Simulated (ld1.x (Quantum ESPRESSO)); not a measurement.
**Tellurium: generating and testing an ultrasoft potential**

Task: generate the file, and judge it by its errors in other configurations, its logarithmic derivatives, its ghosts and its cutoff.

Program: ld1.x (Quantum ESPRESSO) 7.5. Reference atom: PBE, scalar-relativistic, spherical and spin-unpolarised. All values are calculated.

## (1) The atom and the settings

Typed settings, in words:

* element: tellurium (Te, Z = 52)
* type: ultrasoft
* frozen core: [Kr]
* valence charge: 16
* reference configuration: 4d10 5s1 5p5
* partial waves: 5s (bound): rcut 1.35, rcutus 1.85 bohr; 5s channel at 1.55 Ry: rcut 1.35, rcutus 1.85 bohr; 5p (bound): rcut 1.95, rcutus 2.10 bohr; 5p channel at 3.25 Ry: rcut 1.95, rcutus 2.10 bohr; 4d (bound): rcut 0.90, rcutus 0.95 bohr; 4d channel at -0.35 Ry: rcut 0.90, rcutus 0.95 bohr
* local potential: all-electron potential smoothed inside 0.95 bohr (lloc = -1)
* core correction: Bessel-smoothed model core inside 0.75 bohr
* augmentation charge: PSQ, inside the norm-conserving radii

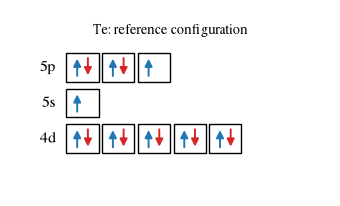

The outer shells as boxes. The arrows follow Hund's rule for the drawing; the calculation itself is spin-unpolarised.

The nodes and maxima of the atom's own shells, from an earlier all-electron run, set the scale for the radii.

All-electron outer shells of the reference configuration (PBE, scalar-relativistic, ld1.x):

| shell | level (eV) | outermost node (bohr) | outermost maximum (bohr) |
| --- | --- | --- | --- |
| 4s | -165.80 | 0.38 | 0.70 |
| 4p | -115.81 | 0.38 | 0.74 |
| 4d | -43.00 | 0.36 | 0.81 |
| 5s | -15.86 | 0.91 | 1.77 |
| 5p | -6.50 | 1.00 | 2.14 |

## (2) The generation run

File Te.in:

```
 &input
   title='Te', zed=52., rel=1, dft='PBE', iswitch=3,
   config='[Kr] 4d10 5s1 5p5',
   nld=3, rlderiv=2.30, eminld=-5.0, emaxld=5.0, deld=0.02
 /
 &inputp
   pseudotype=3, tm=.true., lloc=-1, rcloc=0.95,
   nlcc=.true., new_core_ps=.true., rcore=0.75,
   which_augfun='PSQ', rmatch_augfun_nc=.true.,
   file_pseudopw='Te.UPF', file_wfcaegen='ae.wfc', file_wfcncgen='nc.wfc', file_beta='beta', file_chi='chi', file_wfcusgen='us.wfc'
 /
6
5S  1  0   1.00   0.00  1.35  1.85  0.0
5S  1  0   0.00   1.55  1.35  1.85  0.0
5P  2  1   5.00   0.00  1.95  2.10  0.0
5P  2  1   0.00   3.25  1.95  2.10  0.0
4D  3  2  10.00   0.00  0.90  0.95  0.0
4D  3  2   0.00  -0.35  0.90  0.95  0.0
 &test
   configts(1)='4d10 5s1 5p5'
 /
```

Launch:

```bash
ld1.x < Te.in > Te.out
```

Output in Te.out (without the banner and most projector matrices):

```text
     Program LD1 v.7.5
     --------------------------- All-electron run ----------------------------

     Te
     scalar relativistic calculation

     atomic number is 52.00
     dft =PBE   lsd =0 sic =0 latt =0  beta=0.20 tr2=1.0E-14
     Exchange-correlation= PBE
                           (   1   4   3   4   0   0   0)
     mesh =1245 r(mesh) =  99.36066 a.u. xmin = -7.00 dx = 0.01250
     1 Ry =  13.60569312 eV, c = 137.03599908

     n l     nl                  e(Ry)          e(Ha)          e(eV)
     1 0     1S 1( 2.00)     -2324.8163     -1162.4082    -31630.7375
     2 0     2S 1( 2.00)      -356.5972      -178.2986     -4851.7523
     2 1     2P 1( 6.00)      -320.1158      -160.0579     -4355.3979
     3 0     3S 1( 2.00)       -71.0488       -35.5244      -966.6678
     3 1     3P 1( 6.00)       -59.1915       -29.5957      -805.3409
     4 0     4S 1( 2.00)       -12.1861        -6.0931      -165.8006
     4 1     4P 1( 6.00)        -8.5120        -4.2560      -115.8114
     3 2     3D 1(10.00)       -41.2681       -20.6340      -561.4809
     4 2     4D 1(10.00)        -3.1603        -1.5801       -42.9976
     5 0     5S 1( 1.00)        -1.1655        -0.5828       -15.8577
     5 1     5P 1( 5.00)        -0.4780        -0.2390        -6.5040

     final scf error:  4.7E-15 reached in  25 iterations

     Etot =  -13588.289507 Ry,   -6794.144754 Ha, -184878.097105 eV

     Ekin =   14237.354271 Ry,    7118.677135 Ha,  193709.073091 eV
     Encl =  -32866.072902 Ry,  -16433.036451 Ha, -447165.702064 eV
     Eh   =    5391.357854 Ry,    2695.678927 Ha,   73353.160480 eV
     Exc  =    -350.928730 Ry,    -175.464365 Ha,   -4774.628613 eV

     normalization and overlap integrals

     s(1S/1S) =  1.000000  <r> =   0.0278  <r2> =    0.0010  r(max) =   0.0178
     s(2S/2S) =  1.000000  <r> =   0.1198  <r2> =    0.0169  r(max) =   0.1014
     s(2P/2P) =  1.000000  <r> =   0.1048  <r2> =    0.0134  r(max) =   0.0810
     s(3S/3S) =  1.000000  <r> =   0.3221  <r2> =    0.1186  r(max) =   0.2934
     s(3P/3P) =  1.000000  <r> =   0.3202  <r2> =    0.1189  r(max) =   0.2861
     s(4S/4S) =  1.000000  <r> =   0.7645  <r2> =    0.6605  r(max) =   0.7038
     s(4P/4P) =  1.000000  <r> =   0.8208  <r2> =    0.7681  r(max) =   0.7399
     s(3D/3D) =  1.000000  <r> =   0.2968  <r2> =    0.1043  r(max) =   0.2372
     s(4D/4D) =  1.000000  <r> =   0.9697  <r2> =    1.1051  r(max) =   0.8076
     s(5S/5S) =  1.000000  <r> =   2.0666  <r2> =    4.8473  r(max) =   1.7749
     s(5P/5P) =  1.000000  <r> =   2.6189  <r2> =    7.9358  r(max) =   2.1410

     ------------------------ End of All-electron run ------------------------

     --------------------- Generating US pseudopotential ---------------------

      Generating local potential from pseudized AE potential:
      Matching radius rcloc =   0.9500

      Local pseudo, rcloc= 0.950 Estimated cut-off energy=    27.48 Ry

      Computing core charge for nlcc:

       r > 0.76 : true rho core
      Core charge pseudized with two Bessel functions
      Integrated core pseudo-charge :  11.39
      Wfc-us  5S rcutus= 1.866  Estimated cut-off energy=    13.01 Ry
      Wfc-us  5S rcutus= 1.866  Estimated cut-off energy=    18.03 Ry
      Wfc-us  5P rcutus= 2.114  Estimated cut-off energy=    16.68 Ry
      Wfc-us  5P rcutus= 2.114  Estimated cut-off energy=    26.43 Ry
      Wfc-us  4D rcutus= 0.950  Estimated cut-off energy=   125.78 Ry
      Wfc-us  4D rcutus= 0.950  Estimated cut-off energy=   133.14 Ry

     Q pseudized with Bessel functions
     Expected ecutrho=     535.8470 due to l1=  2   l2=  2

     ------------------- End of pseudopotential generation -------------------

     [... the all-electron block is printed once more ...]


     Computing logarithmic derivative in   2.29338
     Computing logarithmic derivative in   2.29338
     Computing the partial wave expansion
     R is outside the sphere for l=    0 j= 0.00
     R is outside the sphere for l=    0 j= 0.00
     R is outside the sphere for l=    1 j= 0.00
     R is outside the sphere for l=    1 j= 0.00
     R is outside the sphere for l=    2 j= 0.00
     R is outside the sphere for l=    2 j= 0.00

     ---------------------- Testing the pseudopotential ----------------------

     Te
     scalar relativistic calculation

     atomic number is 52.00   valence charge is 16.00
     dft =PBE   lsd =0 sic =0 latt =0  beta=0.20 tr2=1.0E-14
     mesh =1245 r(mesh) =  99.36066 xmin = -7.00 dx = 0.01250

     n l     nl             e AE (Ry)        e PS (Ry)    De AE-PS (Ry)
     3 2     4D   1(10.00)       -3.16026       -3.16031        0.00005
     1 0     5S   1( 1.00)       -1.16552       -1.16553        0.00001
     2 1     5P   1( 5.00)       -0.47804       -0.47804        0.00000

     eps = 4.6E-18  iter =  6

     Etot =  -13588.289507 Ry,   -6794.144754 Ha, -184878.097105 eV
     Etotps =  -217.578769 Ry,    -108.789384 Ha,   -2960.309959 eV

     Ekin =     138.581748 Ry,      69.290874 Ha,    1885.500739 eV
     Encl =    -492.369099 Ry,    -246.184549 Ha,   -6699.022860 eV
     Ehrt =     161.167316 Ry,      80.583658 Ha,    2192.793037 eV
     Ecxc =     -52.932159 Ry,     -26.466079 Ha,    -720.178711 eV
     (Ecc =     -24.676945 Ry,     -12.338473 Ha,    -335.746947 eV)
     Epseu=      27.973425 Ry,      13.986712 Ha,     380.597836 eV

     ---------------------- End of pseudopotential test ----------------------
```

Wall time 1.8 s (1 thread of Neoverse-V1, shared host). This counts the later configuration tests of the new file too.

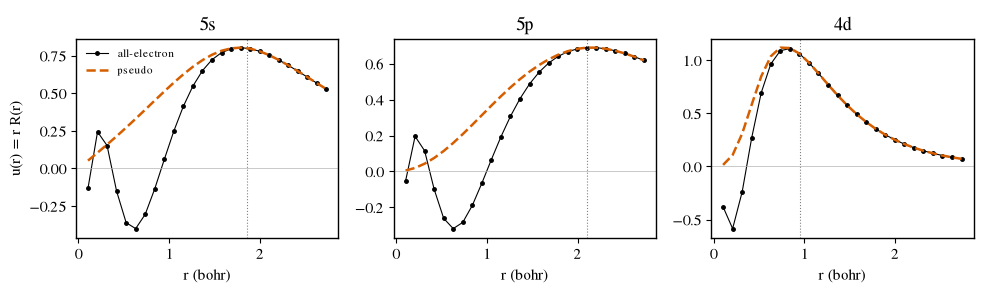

Bound waves of the atom and their pseudo partners (5s, 5p, 4d), with the matching radii dotted. The curves join 26 sampled radii, too few to resolve the innermost nodes.

(Part 1 of 2 ends here.)
